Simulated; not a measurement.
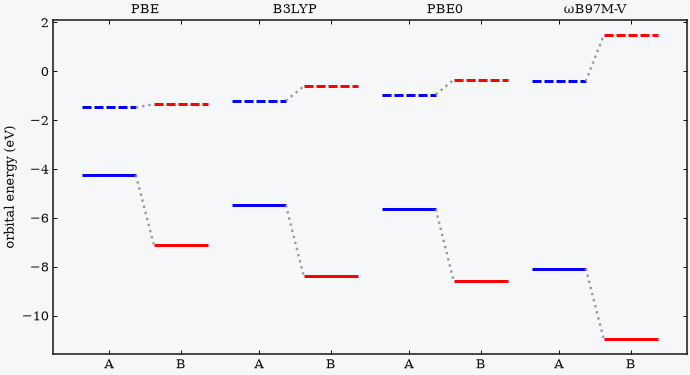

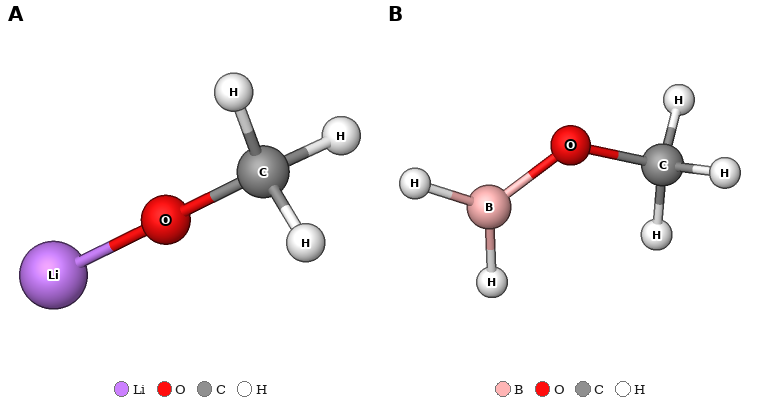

One change: A, CH₃LiO (SMILES [Li][O]C), becomes B, CH₅BO (SMILES BOC). Li on O is replaced by BH₂. HOMO (solid) and LUMO (dashed) computed in def2-TZVPP at PBE0-D4/def2-TZVP geometries, both minima by their frequencies, gas phase. Empty levels above zero depend strongly on the basis.

> What does the change do to HOMO and LUMO?

PBE: the HOMO falls by 2.86 eV, the LUMO rises by 0.13 eV, and the separation goes from 2.77 to 5.76 eV. B3LYP: the HOMO falls by 2.92 eV, the LUMO rises by 0.60 eV, and the separation goes from 4.27 to 7.79 eV. PBE0: the HOMO falls by 2.95 eV, the LUMO rises by 0.61 eV, and the separation goes from 4.70 to 8.25 eV. ωB97M-V: the HOMO falls by 2.89 eV, the LUMO rises by 1.89 eV, and the separation goes from 7.66 to 12.45 eV.

> Do the functionals agree on the effect?

They agree on the direction for both levels; the HOMO shift lies between −2.95 and −2.86 eV and the LUMO shift between 0.13 and 1.89 eV, while the separations themselves differ by up to 6.7 eV between functionals.
